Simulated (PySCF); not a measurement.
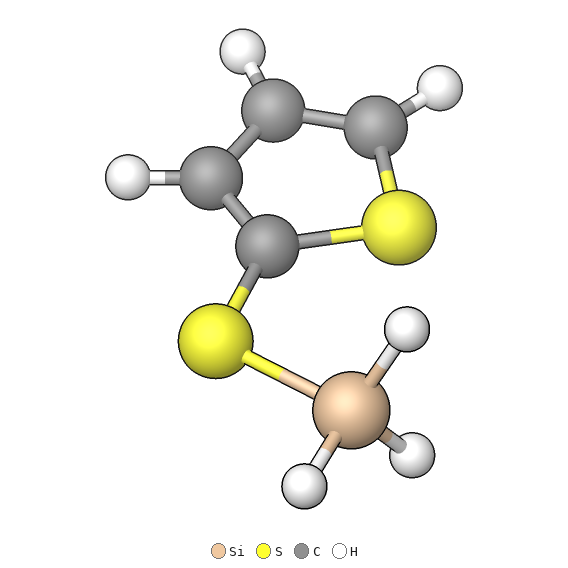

The computed structure is the end point of a GFN2-xTB optimisation. No frequency run is at hand to confirm it as a minimum. Method: ωB97X-D/def2-SVPD, gas phase (PySCF 2.14.0). Excitations: vertical, linear response.

Computed properties:

The species is C4H6S2Si (`[SiH3]Sc1cccs1`).
- dipole moment: 1.01 D
- HOMO energy (Kohn–Sham orbital): −7.87 eV
- LUMO energy (Kohn–Sham orbital): 1.10 eV
- HOMO–LUMO gap: 8.97 eV
- mean static polarisability: 110.3 bohr³
- lowest vertical singlet excitation: 4.79 eV
- its oscillator strength: 0.002
- brightest of the 8 lowest singlets: 5.01 eV
- its oscillator strength: 0.21

The geometry is semi-empirical. Around Si such bond lengths and angles can be off by a tenth of an ångström or more and by several degrees, and values that hang on the shape move with them.

Run time: the TDDFT wB97X-D/def2-SVPD run behind this (13 atoms in its input) took 40 s (wall time) on one thread (processor not recorded).
